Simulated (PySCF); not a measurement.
# Run report: GePH$_{3}$O$_{4}$, geometry relaxation

- system: GePH$_{3}$O$_{4}$, multiplicity 3
- method: PBE0-D3(BJ)/def2-SVP geometry optimisation, gas phase (PySCF 2.14.0)

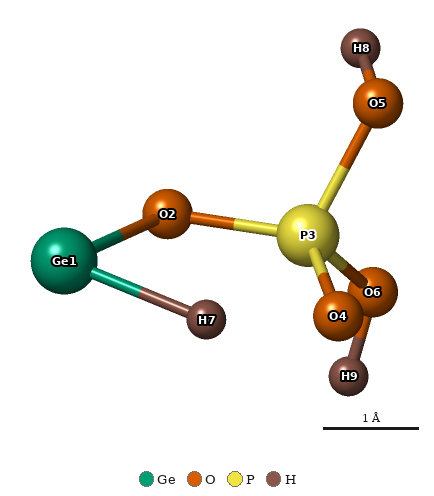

The starting structure (ball-and-stick view, seen at a tilt; atoms are numbered from 1 in the order of the input). Sticks mark near contacts. Bond lengths as drawn: Ge–H 1.71 Å, Ge–O 2.04 Å, H–O 0.93 to 0.95 Å and O–P 1.52 to 1.59 Å.

The input
```
{"job": {"xc": "PBE0", "basis": "def2-SVP", "d3": "d3bj", "grid": 2, "kind": "geom", "shake": 0.01}, "charge": 0, "multiplicity": 3}
Ge    -0.902373    -2.345837    -0.794569
O     -1.158626    -0.563834     0.166249
P      0.124520     0.245079     0.116185
O      1.161875    -0.243279    -0.898353
O      0.800845     0.268724     1.544727
O     -0.229751     1.782237    -0.108157
H      0.588370    -1.651669    -1.278807
H      0.191226     0.543194     2.221833
H     -0.531837     1.942237    -0.977657
```

The first line tells a small driver script what to run in PySCF; the rest is the geometry in Å.

Run as:
```bash
OMP_NUM_THREADS=1 python <driver script> task.json out
```

Log
```
step   0  E = -2719.77485082  max force = 0.033241
step   1  E = -2719.78326868  max force = 0.015674
step   2  E = -2719.73980366  max force = 0.192895
step   3  E = -2719.78488682  max force = 0.031474
step   4  E = -2719.78855746  max force = 0.021067
step   5  E = -2719.79369055  max force = 0.017644
step   6  E = -2719.78392692  max force = 0.084888
step   7  E = -2719.79356660  max force = 0.031544
step   8  E = -2719.79686240  max force = 0.016978
step   9  E = -2719.79779656  max force = 0.012319
step  10  E = -2719.80130246  max force = 0.008409
step  11  E = -2719.80341947  max force = 0.009195
step  12  E = -2719.80402608  max force = 0.010782
step  13  E = -2719.80443993  max force = 0.002064
step  14  E = -2719.80459420  max force = 0.001882
step  15  E = -2719.80467013  max force = 0.001517
step  16  E = -2719.80469037  max force = 0.000633
step  17  E = -2719.80470162  max force = 0.000458
step  18  E = -2719.80471056  max force = 0.000630
step  19  E = -2719.80471866  max force = 0.000620
step  20  E = -2719.80472491  max force = 0.000395
optimisation converged
```

Trajectory as extended XYZ (Å, eV, eV/Å), 21 frames, from step=0 to step=20
```
9
Properties=species:S:1:pos:R:3:forces:R:3 step=0 energy=-74008.84335
Ge   -0.9024   -2.3458   -0.7946   -0.2423   0.2768   0.1982
O    -1.1586   -0.5638    0.1663   -1.0684  -1.2919  -0.3919
P     0.1245    0.2451    0.1162    1.4877   0.4103  -0.3998
O     1.1619   -0.2433   -0.8983   -0.5232  -0.5934  -0.1358
O     0.8008    0.2687    1.5447    0.6380  -0.0672   0.0200
O    -0.2298    1.7822   -0.1082    0.4960   0.0008   1.5695
H     0.5884   -1.6517   -1.2788    0.2941   0.6384   0.1838
H     0.1912    0.5432    2.2218   -0.4413   0.1969   0.6652
H    -0.5318    1.9422   -0.9777   -0.6406   0.4293  -1.7093
9
Properties=species:S:1:pos:R:3:forces:R:3 step=1 energy=-74009.07242
Ge   -1.0056   -2.2916   -0.9236   -0.3445  -0.2669  -0.0323
O    -1.1443   -0.6206    0.1565    0.1269   0.1741   0.1234
P     0.1626    0.2058    0.1405   -0.4669   0.2793   0.3637
O     1.1606   -0.3215   -0.8906   -0.2150  -0.6685  -0.3131
O     0.8413    0.2435    1.5826   -0.0336   0.0195  -0.1220
O    -0.1893    1.7531   -0.0912    0.1021  -0.0615  -0.0555
H     0.5095   -1.4446   -1.2884    0.8060   0.6117   0.0347
H     0.2342    0.5163    2.2854    0.0307  -0.0332  -0.0849
H    -0.5254    1.9365   -0.9802   -0.0056  -0.0545   0.0860
9
Properties=species:S:1:pos:R:3:forces:R:3 step=2 energy=-74007.88967
Ge   -0.9081   -2.2173   -0.9523   -2.6290  -3.1424  -0.5612
O    -1.2150   -0.6116    0.1745    0.7194   1.0967   0.3392
P     0.1123    0.1624    0.1304   -2.3240   1.4567   2.4060
O     1.0140   -0.4782   -0.9304    7.1737   9.9191   1.9431
O     0.8450    0.1847    1.5431    0.2811  -0.0537  -0.5799
O    -0.1536    1.7214   -0.1221    0.5469  -0.4179  -0.2159
H     0.5792   -1.1935   -1.1096   -3.5824  -8.8815  -3.2936
H     0.2803    0.5051    2.2593   -0.0591  -0.0168  -0.0077
H    -0.5105    1.9039   -1.0019   -0.1265   0.0398  -0.0301
9
Properties=species:S:1:pos:R:3:forces:R:3 step=3 energy=-74009.11645
Ge   -0.9554   -2.2561   -0.9354   -1.4300  -1.6184  -0.2626
O    -1.1806   -0.6146    0.1679    0.4016   0.5779   0.2013
P     0.1366    0.1825    0.1361   -1.3258   0.8428   1.3262
O     1.0890   -0.4024   -0.9106    0.9440   0.4008  -0.2505
O     0.8417    0.2155    1.5635    0.1525  -0.0287  -0.3368
O    -0.1708    1.7365   -0.1053    0.3198  -0.2141  -0.1410
H     0.5442   -1.3183   -1.2079    1.0288   0.0696  -0.5146
H     0.2555    0.5137    2.2725   -0.0212  -0.0258  -0.0444
H    -0.5167    1.9199   -0.9897   -0.0698  -0.0040   0.0225
9
Properties=species:S:1:pos:R:3:forces:R:3 step=4 energy=-74009.21633
Ge   -1.0078   -2.2688   -0.9640   -0.7349  -0.8073  -0.0855
O    -1.1969   -0.5928    0.1636    0.2380   0.2788   0.1306
P     0.1131    0.2103    0.1432   -0.8173  -0.0622   0.2863
O     1.0561   -0.3752   -0.9212    0.7187  -0.3568  -0.3510
O     0.8499    0.2221    1.5502    0.0781   0.0106  -0.0991
O    -0.1730    1.7661   -0.0891    0.2494  -0.1434  -0.0962
H     0.6585   -1.4508   -1.1977    0.3735   1.0833   0.1809
H     0.2768    0.5119    2.2718   -0.0201  -0.0080   0.0489
H    -0.5330    1.9539   -0.9660   -0.0854   0.0051  -0.0148
9
Properties=species:S:1:pos:R:3:forces:R:3 step=5 energy=-74009.35601
Ge   -1.0251   -2.3256   -0.9517   -0.6557  -0.6037  -0.0859
O    -1.1849   -0.6205    0.1797    0.4333   0.4194   0.0433
P     0.1159    0.1962    0.1573   -0.6927  -0.2165   0.3281
O     1.1140   -0.3850   -0.8769   -0.1246  -0.4281  -0.3926
O     0.8477    0.2356    1.5629    0.0972   0.0295  -0.0068
O    -0.1650    1.7429   -0.1105    0.1316   0.0070  -0.1037
H     0.5869   -1.3072   -1.2522    0.9073   0.7762   0.1602
H     0.2681    0.5279    2.2780   -0.0132  -0.0070   0.0608
H    -0.5140    1.9125   -0.9957   -0.0831   0.0233  -0.0034
9
Properties=species:S:1:pos:R:3:forces:R:3 step=6 energy=-74009.09033
Ge   -1.0727   -2.3690   -1.0132   -0.8033  -0.7943  -0.0720
O    -1.2115   -0.6206    0.1548    0.6315   0.5264   0.0667
P     0.0835    0.1844    0.1412   -0.6532   0.6471   0.5535
O     1.1028   -0.3751   -0.9229    1.4939   3.8217   1.1222
O     0.8666    0.2013    1.5145    0.0383   0.0323   0.1675
O    -0.1562    1.7311   -0.1285    0.0974   0.1536  -0.1613
H     0.6357   -1.1715   -1.0070   -0.7218  -4.3651  -1.7858
H     0.3169    0.4833    2.2579    0.0085  -0.0397   0.0714
H    -0.5214    1.9129   -1.0057   -0.0914   0.0181   0.0379
9
Properties=species:S:1:pos:R:3:forces:R:3 step=7 energy=-74009.35264
Ge   -1.0373   -2.3340   -0.9800   -0.9414  -0.9372  -0.1085
O    -1.2021   -0.6163    0.1704    0.4876   0.4816   0.0925
P     0.0975    0.1874    0.1512   -0.7836   0.1588   0.5106
O     1.0928   -0.3956   -0.9041    0.7914   1.6220   0.5979
O     0.8557    0.2161    1.5414    0.0967   0.0247  -0.0149
O    -0.1596    1.7352   -0.1198    0.1949   0.0217  -0.1561
H     0.6199   -1.2364   -1.1374    0.2447  -1.3634  -0.9869
H     0.2933    0.5094    2.2708   -0.0016  -0.0252   0.0418
H    -0.5164    1.9110   -1.0014   -0.0886   0.0169   0.0236
9
Properties=species:S:1:pos:R:3:forces:R:3 step=8 energy=-74009.44232
Ge   -1.0596   -2.3455   -0.9767   -0.6110  -0.5532  -0.0377
O    -1.1928   -0.6157    0.1684    0.3537   0.3341   0.0744
P     0.1021    0.1962    0.1548   -0.4841  -0.0816   0.1634
O     1.1093   -0.3706   -0.8960   -0.2380  -0.2703   0.0270
O     0.8556    0.2268    1.5482    0.0432   0.0384   0.0484
O    -0.1652    1.7428   -0.1144    0.1325   0.0679  -0.1140
H     0.6254   -1.2881   -1.1735    0.8730   0.4850  -0.2276
H     0.2888    0.5130    2.2771    0.0059  -0.0239   0.0362
H    -0.5200    1.9179   -0.9970   -0.0751   0.0037   0.0300
9
Properties=species:S:1:pos:R:3:forces:R:3 step=9 energy=-74009.46774
Ge   -1.0574   -2.3501   -0.9667   -0.6334  -0.5445  -0.0565
O    -1.1957   -0.6120    0.1856    0.0709   0.1734   0.0697
P     0.0929    0.1967    0.1703   -0.2695  -0.3180   0.0137
O     1.0918   -0.3979   -0.8733    0.1802   0.0212  -0.1891
O     0.8501    0.2375    1.5624    0.0537   0.0489  -0.0175
O    -0.1593    1.7429   -0.1184    0.1441   0.0330  -0.0942
H     0.6471   -1.2859   -1.2580    0.5253   0.6066   0.2356
H     0.2885    0.5345    2.2912    0.0044  -0.0199   0.0133
H    -0.5144    1.9110   -1.0022   -0.0757  -0.0007   0.0250
9
Properties=species:S:1:pos:R:3:forces:R:3 step=10 energy=-74009.56314
Ge   -1.1194   -2.3843   -0.9868   -0.4324  -0.3181   0.0014
O    -1.2019   -0.6116    0.1853   -0.1143  -0.0122   0.0117
P     0.0766    0.1938    0.1694    0.1814  -0.0766   0.0004
O     1.1045   -0.3772   -0.8723    0.0156   0.0887   0.0020
O     0.8560    0.2382    1.5493   -0.0113   0.0352   0.0617
O    -0.1541    1.7406   -0.1278    0.0629   0.0673  -0.0857
H     0.7005   -1.2579   -1.2139    0.3691   0.2411  -0.0148
H     0.3080    0.5260    2.2921    0.0044  -0.0257  -0.0001
H    -0.5264    1.9091   -1.0042   -0.0753   0.0003   0.0233
9
Properties=species:S:1:pos:R:3:forces:R:3 step=11 energy=-74009.62075
Ge   -1.2199   -2.4256   -0.9989   -0.1959  -0.0397   0.0647
O    -1.1995   -0.6073    0.1890   -0.1464  -0.1738  -0.0476
P     0.0760    0.1903    0.1746    0.3756   0.1046  -0.1139
O     1.1357   -0.3578   -0.8620    0.0017   0.4728   0.3194
O     0.8640    0.2472    1.5504   -0.0289   0.0233   0.0095
O    -0.1415    1.7341   -0.1508    0.0185   0.0876   0.0088
H     0.7731   -1.2123   -1.2057    0.0555  -0.4346  -0.2692
H     0.3194    0.5185    2.3012   -0.0227  -0.0206  -0.0024
H    -0.5636    1.8898   -1.0068   -0.0574  -0.0196   0.0307
9
Properties=species:S:1:pos:R:3:forces:R:3 step=12 energy=-74009.63725
Ge   -1.2891   -2.4186   -1.0006   -0.0476   0.0648   0.0790
O    -1.1962   -0.5990    0.1942   -0.1154  -0.2026  -0.1252
P     0.0824    0.1932    0.1674    0.3923   0.0807  -0.0923
O     1.1559   -0.3457   -0.8603   -0.3290  -0.4939  -0.1017
O     0.8693    0.2553    1.5439   -0.0149   0.0101   0.0423
O    -0.1355    1.7389   -0.1569    0.0114   0.0121  -0.0211
H     0.8464   -1.2468   -1.2055    0.1754   0.5544   0.2095
H     0.3180    0.5098    2.2958   -0.0219  -0.0184  -0.0076
H    -0.6075    1.8896   -0.9872   -0.0503  -0.0072   0.0172
9
Properties=species:S:1:pos:R:3:forces:R:3 step=13 energy=-74009.64851
Ge   -1.3074   -2.4332   -0.9786   -0.0251   0.0873   0.0719
O    -1.1865   -0.5946    0.1828    0.0158  -0.0926  -0.1061
P     0.0962    0.1968    0.1627    0.0445  -0.0058  -0.0255
O     1.1668   -0.3498   -0.8611   -0.0927   0.0136   0.0599
O     0.8708    0.2567    1.5461    0.0256   0.0222  -0.0126
O    -0.1255    1.7421   -0.1643    0.0509  -0.0267  -0.0046
H     0.8503   -1.2270   -1.2108    0.0420   0.0234   0.0070
H     0.3062    0.4987    2.2922   -0.0176  -0.0149  -0.0029
H    -0.6272    1.8870   -0.9780   -0.0433  -0.0066   0.0129
9
Properties=species:S:1:pos:R:3:forces:R:3 step=14 energy=-74009.65271
Ge   -1.3346   -2.4314   -0.9619    0.0064   0.0730   0.0503
O    -1.1801   -0.5873    0.1708    0.0270  -0.0476  -0.0609
P     0.1056    0.1999    0.1561   -0.0756  -0.0020   0.0069
O     1.1756   -0.3486   -0.8634    0.0362   0.0968   0.0437
O     0.8755    0.2596    1.5420    0.0166   0.0113  -0.0155
O    -0.1160    1.7446   -0.1726    0.0462  -0.0343  -0.0136
H     0.8758   -1.2296   -1.2040   -0.0255  -0.0832  -0.0301
H     0.2999    0.4847    2.2853   -0.0039  -0.0106   0.0046
H    -0.6580    1.8849   -0.9612   -0.0275  -0.0034   0.0147
9
Properties=species:S:1:pos:R:3:forces:R:3 step=15 energy=-74009.65478
Ge   -1.3484   -2.4247   -0.9425    0.0202   0.0263   0.0156
O    -1.1770   -0.5806    0.1603    0.0152  -0.0031  -0.0142
P     0.1114    0.2025    0.1495   -0.0780   0.0094   0.0268
O     1.1825   -0.3466   -0.8658    0.0588   0.0054  -0.0230
O     0.8787    0.2611    1.5370   -0.0044   0.0015  -0.0063
O    -0.1081    1.7461   -0.1816    0.0189  -0.0137  -0.0161
H     0.8930   -1.2346   -1.1996   -0.0257  -0.0198  -0.0016
H     0.2963    0.4703    2.2798    0.0077  -0.0067   0.0058
H    -0.6848    1.8833   -0.9460   -0.0126   0.0006   0.0130
9
Properties=species:S:1:pos:R:3:forces:R:3 step=16 energy=-74009.65533
Ge   -1.3462   -2.4228   -0.9303    0.0165  -0.0056  -0.0032
O    -1.1766   -0.5769    0.1550   -0.0061   0.0161   0.0021
P     0.1126    0.2044    0.1455   -0.0260   0.0086   0.0301
O     1.1848   -0.3462   -0.8681    0.0325  -0.0087  -0.0239
O     0.8793    0.2603    1.5334   -0.0078   0.0028  -0.0015
O    -0.1050    1.7475   -0.1861    0.0073  -0.0032  -0.0119
H     0.8948   -1.2366   -1.1972   -0.0158  -0.0065  -0.0014
H     0.2964    0.4620    2.2780    0.0076  -0.0045   0.0012
H    -0.6964    1.8851   -0.9391   -0.0080   0.0011   0.0085
9
Properties=species:S:1:pos:R:3:forces:R:3 step=17 energy=-74009.65564
Ge   -1.3387   -2.4239   -0.9211    0.0092  -0.0223  -0.0110
O    -1.1776   -0.5738    0.1520   -0.0133   0.0236   0.0093
P     0.1128    0.2058    0.1432    0.0123  -0.0011   0.0112
O     1.1848   -0.3464   -0.8708   -0.0006  -0.0111  -0.0077
O     0.8799    0.2597    1.5308   -0.0020   0.0018  -0.0016
O    -0.1033    1.7487   -0.1888    0.0019   0.0072  -0.0046
H     0.8915   -1.2375   -1.1974   -0.0039   0.0045   0.0004
H     0.2983    0.4569    2.2775    0.0024  -0.0020  -0.0007
H    -0.7039    1.8871   -0.9343   -0.0058  -0.0006   0.0047
9
Properties=species:S:1:pos:R:3:forces:R:3 step=18 energy=-74009.65588
Ge   -1.3292   -2.4285   -0.9111    0.0021  -0.0254  -0.0107
O    -1.1791   -0.5702    0.1495   -0.0131   0.0244   0.0086
P     0.1125    0.2076    0.1407    0.0324  -0.0147  -0.0084
O     1.1833   -0.3464   -0.8745   -0.0250  -0.0051   0.0058
O     0.8811    0.2591    1.5274    0.0062   0.0002   0.0033
O    -0.1019    1.7508   -0.1906   -0.0014   0.0096   0.0002
H     0.8875   -1.2383   -1.1984    0.0051   0.0121   0.0021
H     0.3011    0.4525    2.2762   -0.0019   0.0004  -0.0013
H    -0.7117    1.8904   -0.9283   -0.0044  -0.0015   0.0005
9
Properties=species:S:1:pos:R:3:forces:R:3 step=19 energy=-74009.65610
Ge   -1.3200   -2.4359   -0.8997   -0.0025  -0.0170  -0.0044
O    -1.1808   -0.5660    0.1473   -0.0089   0.0147   0.0050
P     0.1125    0.2095    0.1380    0.0300  -0.0180  -0.0216
O     1.1808   -0.3454   -0.8796   -0.0319  -0.0040   0.0103
O     0.8836    0.2583    1.5234    0.0105  -0.0026   0.0054
O    -0.1008    1.7532   -0.1919   -0.0027   0.0082   0.0042
H     0.8844   -1.2387   -1.1999    0.0108   0.0186   0.0044
H     0.3049    0.4479    2.2741   -0.0035   0.0022  -0.0014
H    -0.7210    1.8938   -0.9207   -0.0019  -0.0022  -0.0019
9
Properties=species:S:1:pos:R:3:forces:R:3 step=20 energy=-74009.65627
Ge   -1.3136   -2.4444   -0.8882   -0.0033  -0.0032   0.0036
O    -1.1821   -0.5623    0.1458   -0.0047   0.0020  -0.0013
P     0.1123    0.2112    0.1353    0.0149  -0.0114  -0.0161
O     1.1778   -0.3429   -0.8854   -0.0203  -0.0027   0.0035
O     0.8869    0.2572    1.5190    0.0086  -0.0042   0.0059
O    -0.1004    1.7556   -0.1922   -0.0042   0.0018   0.0049
H     0.8835   -1.2384   -1.2014    0.0101   0.0158   0.0034
H     0.3090    0.4437    2.2711   -0.0016   0.0029  -0.0009
H    -0.7298    1.8970   -0.9129    0.0005  -0.0010  -0.0031
```

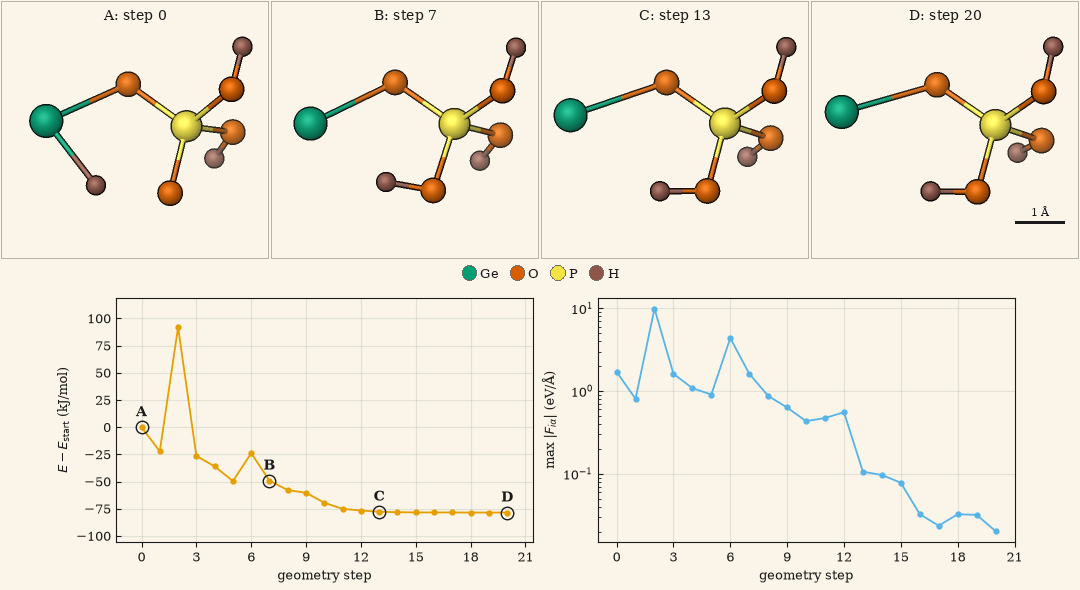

Frames of the relaxation (ball-and-stick view, seen at a tilt) above the curves, on which the letters mark them (steps are counted from 0).

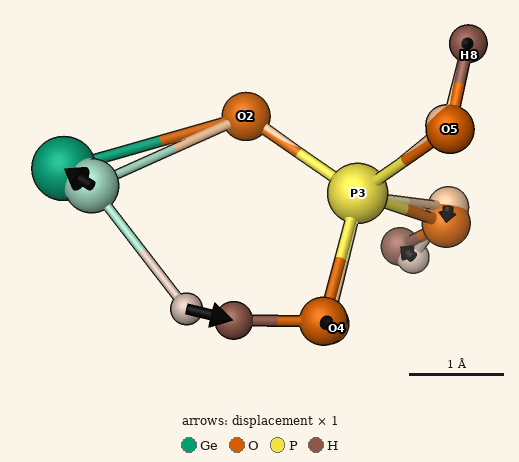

Start (faint) and end (solid) with the displacements as black arrows, at true length (ball-and-stick view, seen at a tilt). The two geometries are laid on each other by the best rigid fit. The atom that moves furthest after the best rigid fit is H7 (0.52 Å). By element the largest moves are H 0.52 Å, Ge 0.41 Å, O 0.18 Å, P 0.04 Å. Among the contacts that change: Ge1–H7 1.714 → 2.526 Å, O4–H7 1.568 → 0.994 Å, Ge1–O2 2.041 → 2.151 Å, P3–O4 1.531 → 1.576 Å. New bonds form: O4–H7 (1.57 → 0.99 Å). Bonds break: Ge1–H7 (1.71 → 2.53 Å). Among the angles that change: Ge1–O2–P3 110.1° → 119.9°, O2–P3–O5 109.9° → 115.3°, O4–P3–O5 108.3° → 104.2°. The energy falls by 78.4 kJ/mol in 20 geometry steps. The largest force component goes from 1.7 to 0.02 eV/Å. (Atoms are counted from 1 in the order of the input.)

Key numbers

| quantity | value |
| --- | --- |
| outcome | converged |
| total energy | −2719.804725 hartree |
| ⟨S²⟩ | 2.004 |
| dipole moment | 3.58 D |
| point group | C1 |
| hardware | 1 CPU thread, shared host |
| wall time | 3.2 min |
| peak memory | 0.67 GiB |

Hardware: one thread of Intel Xeon 6975P-C. The machine was shared with other jobs.
